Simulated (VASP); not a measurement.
# How biaxial strain in the (001) plane changes GaP (F-43m)

Strain engineering needs slopes: what does biaxial strain in the (001) plane do to the lattice and the band edges of GaP?

Main program and level: VASP 6.6.1; LDA; plane waves and PAW (Ga_d, P), in the first sound run; inputs show where later runs differ.

## 1. The structure

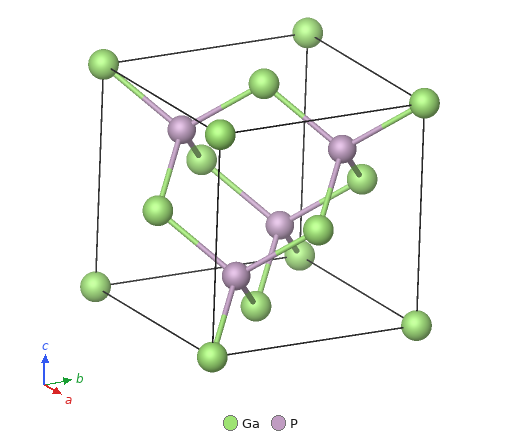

The starting structure, seen slightly off an axis (gallium green, phosphorus pink). This picture shows the conventional cell, with its axes. Bonds to atoms that aren't drawn are left out. Some periodic images of atoms are drawn too.

As a file:

```cif
data_structure
_symmetry_space_group_name_H-M 'F-43m'
_symmetry_Int_Tables_number 216
_cell_length_a 5.4510
_cell_length_b 5.4510
_cell_length_c 5.4510
_cell_angle_alpha 90.000
_cell_angle_beta 90.000
_cell_angle_gamma 90.000
_cell_volume 161.97
loop_
_atom_site_label
_atom_site_type_symbol
_atom_site_symmetry_multiplicity
_atom_site_Wyckoff_symbol
_atom_site_fract_x
_atom_site_fract_y
_atom_site_fract_z
_atom_site_occupancy
Ga1 Ga 4 a 0.00000 0.00000 0.00000 1
P1 P 4 d 0.25000 0.25000 0.75000 1
```

## 2. Relax the crystal, LDA

The series starts from the cell that this level prefers, so that zero strain is near zero stress.

This step took 2 runs in a row; the last is shown.

Level: LDA; plane waves and PAW (Ga_d, P).

INCAR

```
SYSTEM = GaP
PREC = Accurate
ENCUT = 450
EDIFF = 1E-07
NELM = 120
ISMEAR = 0
SIGMA = 0.02
LREAL = .FALSE.
ALGO = Normal
GGA = CA
NBANDS = 15
LORBIT = 11
LWAVE = .FALSE.
LCHARG = .FALSE.
KPAR = 16
IBRION = 2
NSW = 40
ISIF = 3
EDIFFG = -0.005
POTIM = 0.4
```

POSCAR

```
GaP
1.0
    0.0000000000      2.6961436778      2.6961436778
    2.6961436778      0.0000000000      2.6961436778
    2.6961436778      2.6961436778      0.0000000000
Ga P
1 1
Direct
    0.0000000000      0.0000000000      0.0000000000
    0.2500000000      0.2500000000      0.2500000000
```

KPOINTS

```
Automatic mesh
0
Gamma
10 10 10
0 0 0
```

Potentials, in the order of the species: Ga_d and P (LDA family, release 64).

Started as:

```console
> mpirun -np 16 vasp_std
```

The log of the run:

```text
[banner, memory and clock lines left out]
running   16 mpi-ranks, on    1 nodes
[...]
|                                                                             |
|           W    W    AA    RRRRR   N    N  II  N    N   GGGG   !!!           |
|           W    W   A  A   R    R  NN   N  II  NN   N  G    G  !!!           |
|           W    W  A    A  R    R  N N  N  II  N N  N  G       !!!           |
|           W WW W  AAAAAA  RRRRR   N  N N  II  N  N N  G  GGG   !            |
|           WW  WW  A    A  R   R   N   NN  II  N   NN  G    G                |
|           W    W  A    A  R    R  N    N  II  N    N   GGGG   !!!           |
|                                                                             |
|     For optimal performance we recommend to set                             |
|       NCORE = 2 up to number-of-cores-per-socket                            |
|     NCORE specifies how many cores store one orbital (NPAR=cpu/NCORE).      |
|     This setting can greatly improve the performance of VASP for DFT.       |
[...]
|     Unfortunately you need to use the default for GW and RPA                |
|     calculations (for HF NCORE is supported but not extensively tested      |
|     yet).                                                                   |
|                                                                             |

 LDA part: xc-table for (Slater(with rela. corr.)+CA(PZ))
 , standard interpolation
 POSCAR, INCAR and KPOINTS ok, starting setup
[...]
entering main loop
       N       E                     dE             d eps       ncg     rms          rms(c)
DAV:   1     0.786215732760E+02    0.78622E+02   -0.84974E+03  1418   0.160E+03
DAV:   2    -0.460074856391E+01   -0.83222E+02   -0.79840E+02  1592   0.311E+02
DAV:   3    -0.106835579561E+02   -0.60828E+01   -0.60583E+01  1809   0.682E+01
DAV:   4    -0.107835863169E+02   -0.10003E+00   -0.10000E+00  1678   0.948E+00
[...]
DAV:  11    -0.104526447173E+02   -0.60948E-05   -0.89449E-06  1772   0.444E-02    0.752E-03
DAV:  12    -0.104526445111E+02    0.20614E-06   -0.51933E-07  1747   0.794E-03    0.506E-03
DAV:  13    -0.104526444864E+02    0.24771E-07   -0.21150E-07  1633   0.470E-03
   1 F= -.10452644E+02 E0= -.10452644E+02  d E =-.104526E+02
[...]
reached required accuracy - stopping structural energy minimisation
```

Run time: 3.2 s. Hardware: 16 MPI ranks of Intel Xeon Platinum 8259CL at 2.50GHz (Skylake/Cascade Lake), shared host; peak memory 2.5 GiB; 43 s of CPU time.

Lines that name or quote the potential files are left out of all logs, and their timing lines are given in words.

OUTCAR, selected parts (step 2):

```text
  Total       -0.0013632     -0.0013632     -0.0013632     -0.0000000      0.0000000      0.0000000
  in kB       -0.0557201     -0.0557201     -0.0557201     -0.0000000      0.0000000      0.0000000
  external PRESSURE =      -0.0557201 kB  Pullay stress =       0.0000000 kB

 POSITION                                       TOTAL-FORCE (eV/Angst)
 -----------------------------------------------------------------------------------
      0.00000      0.00000      0.00000        -0.000000     -0.000000     -0.000000
      1.34807      1.34807      1.34807         0.000000      0.000000      0.000000
 -----------------------------------------------------------------------------------
    total drift:                                0.000000      0.000000      0.000000

  FREE ENERGIE OF THE ION-ELECTRON SYSTEM (eV)
  ---------------------------------------------------
  free  energy   TOTEN  =       -10.4526444864 eV

  energy  without entropy=      -10.4526444864  energy(sigma->0) =      -10.45264449

 reached required accuracy - stopping structural energy minimisation

[... 3 further parts left out ...]
[key lines of the parts left out:]
E-fermi :   4.9467
```

Read from the output:

| Property | Result |
| --- | --- |
| energy(sigma→0) of the program | -10.4526 eV |
| stress, compression positive | xx, yy, zz -0.01, -0.01, -0.01 GPa |
| volume | 39.198 Å³ |
| ionic steps | 1 |

## 3. Strain along the normal, LDA

One member in full: the plane is strained by 0.5 %, and the strain along the normal is moved by secant steps until the normal stress is under 0.012 GPa or five steps are spent; the atoms relax at each step.

This step took 2 runs, each at a new trial strain with the atoms of the one before; the last is shown.

Level: LDA; plane waves and PAW (Ga_d, P); cell typed or built by script.

Changes to INCAR since step 2:

```diff
@@ -14,7 +14,7 @@
 LCHARG = .FALSE.
-KPAR = 16
-IBRION = 2
-NSW = 40
-ISIF = 3
-EDIFFG = -0.005
-POTIM = 0.4
+KPAR = 4
+IBRION = 1
+NSW = 25
+ISIF = 2
+EDIFFG = -0.004
+POTIM = 0.3
```

POSCAR

```
GaP
1.0
    0.0000000000      2.7096243960      2.6838599620
    2.7096243960      0.0000000000      2.6838599620
    2.7096243960      2.7096243960      0.0000000000
Ga P
1 1
Direct
    0.0000000000      0.0000000000      0.0000000000
    0.2500000000      0.2500000000      0.2500000000
```

KPOINTS is that of step 2.

Started as:

```console
> mpirun -np 4 vasp_std
```

The log of the run:

```text
[banner, memory and clock lines left out]
running    4 mpi-ranks, on    1 nodes
[...]
LDA part: xc-table for (Slater(with rela. corr.)+CA(PZ))
 , standard interpolation
 POSCAR, INCAR and KPOINTS ok, starting setup
[...]
entering main loop
       N       E                     dE             d eps       ncg     rms          rms(c)
DAV:   1     0.740913888978E+02    0.74091E+02   -0.84665E+03  3187   0.159E+03
DAV:   2    -0.495360368003E+01   -0.79045E+02   -0.75002E+02  3452   0.297E+02
DAV:   3    -0.106865543833E+02   -0.57330E+01   -0.57121E+01  3858   0.658E+01
DAV:   4    -0.107804129551E+02   -0.93859E-01   -0.93818E-01  3767   0.908E+00
[...]
DAV:  11    -0.104518353007E+02   -0.61174E-05   -0.87161E-06  3933   0.443E-02    0.735E-03
DAV:  12    -0.104518350968E+02    0.20381E-06   -0.51585E-07  3713   0.788E-03    0.497E-03
DAV:  13    -0.104518350734E+02    0.23415E-07   -0.20590E-07  3561   0.457E-03
   1 F= -.10451835E+02 E0= -.10451835E+02  d E =-.104518E+02
 BRION: g(F)=  0.467E-47 g(S)=  0.000E+00
 reached required accuracy - stopping structural energy minimisation
```

Wall time 11 s (4 MPI ranks); peak memory 0.65 GiB; 44 s of CPU time.

OUTCAR, selected parts (step 3):

```text
  Total       -0.1809612     -0.1809612     -0.0004289      0.0000000     -0.0000000     -0.0000000
  in kB       -7.3567845     -7.3567845     -0.0174374      0.0000000     -0.0000000     -0.0000000
  external PRESSURE =      -4.9103355 kB  Pullay stress =       0.0000000 kB

 POSITION                                       TOTAL-FORCE (eV/Angst)
 -----------------------------------------------------------------------------------
      0.00000      0.00000      0.00000         0.000000     -0.000000     -0.000000
      1.35481      1.35481      1.34193        -0.000000      0.000000      0.000000
 -----------------------------------------------------------------------------------
    total drift:                                0.000000      0.000000      0.000000

  FREE ENERGIE OF THE ION-ELECTRON SYSTEM (eV)
  ---------------------------------------------------
  free  energy   TOTEN  =       -10.4518350734 eV

  energy  without entropy=      -10.4518350734  energy(sigma->0) =      -10.45183507

[... 1 part as in an earlier step ...]

[... 3 further parts left out ...]
[key lines of the parts left out:]
E-fermi :   4.9059
```

Read from the output:

* energy(sigma→0) of the program: -10.4518 eV
* stress, compression positive: xx, yy, zz -0.74, -0.74, 0.00 GPa
* ionic steps: 1

## 4. Band edges, HSE06

Short lines in KPOINTS_OPT sample the zone centre along and across the axis, for masses, and the other valleys.

Level: HSE06; plane waves and PAW (Ga_d, P); cell typed or built by script.

INCAR

```
SYSTEM = GaP
PREC = Accurate
ENCUT = 450
EDIFF = 1E-06
NELM = 100
ISMEAR = 0
SIGMA = 0.02
LREAL = .FALSE.
ALGO = Normal
LHFCALC = .TRUE.
AEXX = 0.25
GGA = PE
HFSCREEN = 0.2
LASPH = .TRUE.
NBANDS = 14
PRECFOCK = Fast
LWAVE = .FALSE.
LCHARG = .FALSE.
KPAR = 4
```

POSCAR is that of step 3.

KPOINTS

```
Automatic mesh
0
Gamma
5 5 5
0 0 0
```

KPOINTS_OPT

```
Line mode
6
Line-mode
Reciprocal
  0.00000000   0.00000000   0.00000000
  0.02135748   0.02135748   0.00000000

  0.00000000   0.00000000   0.00000000
 -0.00000000  -0.02156251  -0.02156251

  0.31000000   0.31000000   0.00000000
  0.50000000   0.50000000   0.00000000

  0.00000000   0.31000000   0.31000000
  0.00000000   0.50000000   0.50000000

  0.45000000   0.45000000   0.45000000
  0.50000000   0.50000000   0.50000000

  0.45000000   0.00000000   0.00000000
  0.50000000   0.00000000   0.00000000

  0.42500000   0.42500000   0.00000000
  0.42500000   0.44656251   0.02156251

  0.50000000   0.50000000   0.50000000
  0.48475301   0.51524699   0.50000000
```

Started as:

```console
> mpirun -np 4 vasp_std
```

The log of the run:

```text
[banner, memory and clock lines left out]
running    4 mpi-ranks, on    1 nodes
[...]
|                                                                             |
|               ----> ADVICE to this user running VASP <----                  |
|                                                                             |
|     You enforced a specific xc type in the INCAR file but a different       |
|     [... a line on the potential file left out ...]
|     I HOPE YOU KNOW WHAT YOU ARE DOING!                                     |
|                                                                             |

 LDA part: xc-table for (Slater+PW92), standard interpolation
 found WAVECAR, reading the header
 POSCAR, INCAR and KPOINTS ok, starting setup
[...]
reading WAVECAR
 the WAVECAR file was read successfully
 initial charge from wavefunction
 entering main loop
       N       E                     dE             d eps       ncg     rms          rms(c)
DAV:   1    -0.108128539298E+02   -0.10813E+02   -0.12785E+00   746   0.231E+01    0.324E+00
DAV:   2    -0.108032889928E+02    0.95649E-02   -0.71539E-02   724   0.467E+00    0.223E+00
DAV:   3    -0.107986399967E+02    0.46490E-02   -0.10057E-02   696   0.191E+00    0.130E+00
DAV:   4    -0.107978021524E+02    0.83784E-03   -0.19691E-03   650   0.525E-01    0.734E-01
[...]
DAV:   8    -0.107975539306E+02    0.73944E-05   -0.31598E-06   630   0.141E-02    0.706E-02
DAV:   9    -0.107975515629E+02    0.23677E-05   -0.10025E-06   450   0.743E-03    0.384E-02
DAV:  10    -0.107975507441E+02    0.81876E-06   -0.48531E-07   348   0.558E-03
   1 F= -.10797551E+02 E0= -.10797551E+02  d E =-.163286E-32
 Start KPOINTS_OPT (optional k-point list driver)
k-point batch [1-18\48]
       N       E                     dE             ncg
DAV:   1    -0.200682950280E+03   -0.38235E+04      504
DAV:   2    -0.204279030499E+04   -0.18421E+04      516
DAV:   3    -0.221745251715E+04   -0.17466E+03      600
DAV:   4    -0.222766837432E+04   -0.10216E+02      626
DAV:   5    -0.222782670184E+04   -0.15833E+00      738
DAV:   6    -0.222783124683E+04   -0.45450E-02      744
DAV:   7    -0.222783133987E+04   -0.93041E-04      676
DAV:   8    -0.222783134169E+04   -0.18247E-05      542
DAV:   9    -0.222783134177E+04   -0.78227E-07      486
[...]
k-point batch [37-48\48]
       N       E                     dE             ncg
DAV:   1     0.297340008003E+04   -0.71675E+04      352
DAV:   2     0.181412885071E+04   -0.11593E+04      354
DAV:   3     0.172765760295E+04   -0.86471E+02      420
DAV:   4     0.172560214954E+04   -0.20555E+01      484
DAV:   5     0.172556991214E+04   -0.32237E-01      480
DAV:   6     0.172556857473E+04   -0.13374E-02      548
DAV:   7     0.172556855010E+04   -0.24623E-04      448
DAV:   8     0.172556854931E+04   -0.78861E-06      388
```

It took 5.5 min on 4 MPI ranks; peak memory 1.1 GiB; 22 min of CPU time.

Parts of OUTCAR (step 4):

```text
  LATTYP: Found a body centered tetragonal cell.
 ALAT       =     3.8319875698
 C/A-ratio  =     1.4007665281

 Subroutine GETGRP returns: Found  8 space group operations
 (whereof  8 operations were pure point group operations)

The static configuration has the point symmetry D_2d.

 Found     18 irreducible k-points:

   k-points           NKPTS =     18   k-points in BZ     NKDIM =    125   number of bands    NBANDS=     14

   dimension x,y,z NGX =    28 NGY =   28 NGZ =   28
   dimension x,y,z NGXF=    56 NGYF=   56 NGZF=   56

   ENCUT  =  450.0 eV  33.07 Ry    5.75 a.u.   6.60  6.60  6.63*2*pi/ulx,y,z

   NELECT =      18.0000    total number of electrons

  exchange ACFDT corr.  =         0.00000000  see jH, gK, PRB 81, 115126

 E-fermi :   4.7614

 k-point     1 :       0.0000    0.0000    0.0000
  band No.  band energies     occupation
    ...
      5     -12.5317      2.00000
      6      -9.4283      2.00000
      7       4.5419      2.00000
      8       4.5419      2.00000
      9       4.5987      2.00000
     10       7.6217      0.00000
     11       9.3276      0.00000
     12       9.3476      0.00000
     13       9.3476      0.00000
     14      14.5788      0.00000

 k-point     2 :       0.2000   -0.0000    0.0000
  band No.  band energies     occupation
    ...
      5     -12.5312      2.00000
      6      -8.8676      2.00000
      7       1.3372      2.00000
      8       3.9928      2.00000
      9       4.0509      2.00000
     10       7.9167      0.00000
     11      10.0988      0.00000
     12      10.1098      0.00000
     13      11.2619      0.00000
     14      14.4601      0.00000

 POSITION                                       TOTAL-FORCE (eV/Angst)
 -----------------------------------------------------------------------------------
      0.00000      0.00000      0.00000        -0.000000     -0.000000     -0.000000
      1.35481      1.35481      1.34193         0.000000      0.000000      0.000000
 -----------------------------------------------------------------------------------
    total drift:                                0.000001      0.000002      0.000001

  FREE ENERGIE OF THE ION-ELECTRON SYSTEM (eV)
  ---------------------------------------------------
  free  energy   TOTEN  =       -10.7975507441 eV

  energy  without entropy=      -10.7975507441  energy(sigma->0) =      -10.79755074

[... 1 part as in an earlier step ...]

[... 7 further parts left out ...]
```

Read from the output:

```
energy(sigma→0) of the program : -10.7976 eV
```

## 5. Band edges, LDA

Short lines in KPOINTS_OPT sample the zone centre along and across the axis, for masses, and the other valleys.

Level: LDA; plane waves and PAW (Ga_d, P); cell typed or built by script.

INCAR

```
SYSTEM = GaP
PREC = Accurate
ENCUT = 450
EDIFF = 1E-06
NELM = 100
ISMEAR = 0
SIGMA = 0.02
LREAL = .FALSE.
ALGO = Normal
GGA = CA
NBANDS = 14
LWAVE = .FALSE.
LCHARG = .FALSE.
KPAR = 4
```

POSCAR is that of step 4.

KPOINTS

```
Automatic mesh
0
Gamma
8 8 8
0 0 0
```

KPOINTS_OPT is that of step 4.

Started as:

```console
> mpirun -np 4 vasp_std
```

The log of the run:

```text
[... set-up lines as in an earlier step ...]
 entering main loop
       N       E                     dE             d eps       ncg     rms          rms(c)
DAV:   1     0.762422984537E+02    0.76242E+02   -0.86880E+03  1690   0.172E+03
DAV:   2    -0.483256947876E+01   -0.81075E+02   -0.77441E+02  1868   0.308E+02
DAV:   3    -0.106787148264E+02   -0.58461E+01   -0.58149E+01  2048   0.700E+01
DAV:   4    -0.107792401683E+02   -0.10053E+00   -0.10048E+00  2136   0.994E+00
[...]
DAV:  10    -0.104495098159E+02    0.23661E-05   -0.50406E-05  2532   0.902E-02    0.235E-02
DAV:  11    -0.104495159724E+02   -0.61565E-05   -0.81564E-06  2042   0.456E-02    0.659E-03
DAV:  12    -0.104495157787E+02    0.19368E-06   -0.48079E-07  1336   0.928E-03
   1 F= -.10449516E+02 E0= -.10449516E+02  d E =-.108933E-25
 Start KPOINTS_OPT (optional k-point list driver)
k-point batch [1-48\48]
       N       E                     dE             ncg
DAV:   1    -0.300032729869E+03   -0.21297E+05     1406
DAV:   2    -0.414465834261E+04   -0.38446E+04     1494
DAV:   3    -0.444171674318E+04   -0.29706E+03     1698
DAV:   4    -0.444693695455E+04   -0.52202E+01     1686
DAV:   5    -0.444706751663E+04   -0.13056E+00     1796
DAV:   6    -0.444707421049E+04   -0.66939E-02     2064
DAV:   7    -0.444707424886E+04   -0.38375E-04     1710
DAV:   8    -0.444707424947E+04   -0.60673E-06     1362
```

Elapsed: 8.2 s, on 4 MPI ranks; peak memory 0.65 GiB.

OUTCAR, selected parts (step 5):

```text
  Total       -0.1893426     -0.1893426     -0.0082716      0.0000000      0.0000000      0.0000000
  in kB       -7.6975222     -7.6975222     -0.3362724      0.0000000      0.0000000      0.0000000
  external PRESSURE =      -5.2437722 kB  Pullay stress =       0.0000000 kB

 POSITION                                       TOTAL-FORCE (eV/Angst)
 -----------------------------------------------------------------------------------
      0.00000      0.00000      0.00000        -0.000000      0.000000     -0.000000
      1.35481      1.35481      1.34193         0.000000     -0.000000      0.000000
 -----------------------------------------------------------------------------------
    total drift:                                0.000000      0.000000      0.000001

  FREE ENERGIE OF THE ION-ELECTRON SYSTEM (eV)
  ---------------------------------------------------
  free  energy   TOTEN  =       -10.4495157787 eV

  energy  without entropy=      -10.4495157787  energy(sigma->0) =      -10.44951578

[... 1 part as in an earlier step ...]

[... 2 further parts left out ...]
[key lines of the parts left out:]
E-fermi :   4.9614
```

Numbers from this step:

| Property | Result |
| --- | --- |
| energy(sigma→0) of the program | -10.4495 eV |
| stress, compression positive | xx, yy, zz -0.77, -0.77, -0.03 GPa |

The run ends at a pressure of -0.52 GPa.

(Part 1 of 2 ends here.)

[Lines on the potential files, build, host, timing and source positions are cut from VASP's logs without a mark.]

[Logs are printed without paths, hosts, clocks, repeated set-up lines and the standing remarks that a program may print on its own settings, such as how far it seeks lower states.]

[Hosts, paths, dates, database ids (printed as entryN), source tags and the programs' standing remarks are cut or masked in the printed files.]

[In band tables of VASP the shares of atoms and orbitals are scaled to a sum of 1 inside the atoms' spheres.]
